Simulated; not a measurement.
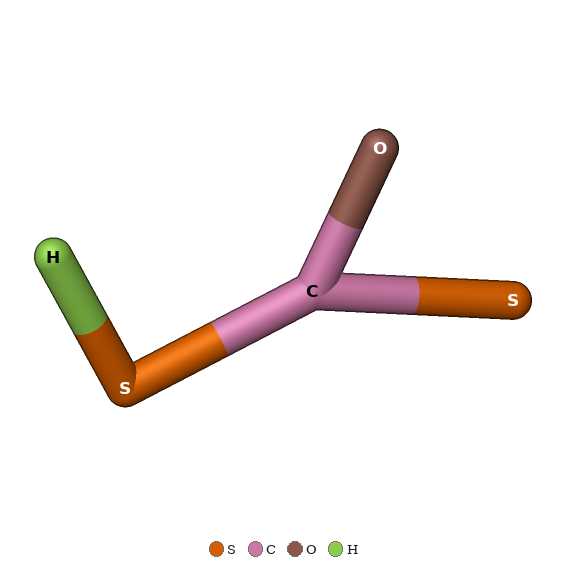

The structure as it stands in the input.

The calculation was set up as follows.

```yaml
crystal:
  periodic: [false, false, false]
  atoms:
    - {symbol: S, position_ang: [-0.841851, 1.402189, -0.125898]}
    - {symbol: C, position_ang: [-0.160222, -0.291551, 0.174453]}
    - {symbol: O, position_ang: [1.047208, -1.005900, -0.105731]}
    - {symbol: S, position_ang: [-0.447729, -1.992079, 0.905830]}
    - {symbol: H, position_ang: [0.402595, 1.887341, -0.848655]}
basis:
  gaussian: {orbitals: def2-SVP}
total_charge: 1
hamiltonian: {xc: pbe, dispersion: d4}
relax: {f_tol: 0.03, max_steps: 250}
```

Command:

```sh
dft run in.yaml --threads 2 --pin off --events-out ev --progress --plain --max-ram 4352MiB
```

Result (its end):

```
769 factors; their error is unknown
mean field -24738.87526129 eV, -909.1368972406 hartree, gradient 1.6e-5 eV, S^2 0.000000; 1 other end points of the search recorded, 0 dependent functions left out
the calculation of the forces begins
reference -24738.87528053 eV, -909.1368979476 hartree; 23, 23 occupied and 46, 46 virtual orbitals, 769 factors
Total energy: -24738.99196311 eV, -909.1411859531 hartree
Atom 0 at    -0.762846     1.259799    -0.110245 Å, force     0.003770    -0.010601     0.002099 eV/Å
Atom 1 at    -0.129507    -0.272452     0.154082 Å, force    -0.007409     0.028104    -0.006709 eV/Å
Atom 2 at     0.965872    -0.891636    -0.110358 Å, force     0.006862    -0.004570    -0.001411 eV/Å
Atom 3 at    -0.434224    -1.802668     0.832556 Å, force    -0.003932    -0.017085     0.007810 eV/Å
Atom 4 at     0.360705     1.706957    -0.766037 Å, force     0.000710     0.004152    -0.001789 eV/Å
Dipole moment:    -0.135865     0.291788    -0.043588 e Å
```

Cost: the calculation behind this (5 atoms in its input) took 8.5 s of wall time on 2 threads of Arm Neoverse V1. The host was shared, so the time is rough. The program was a development build.
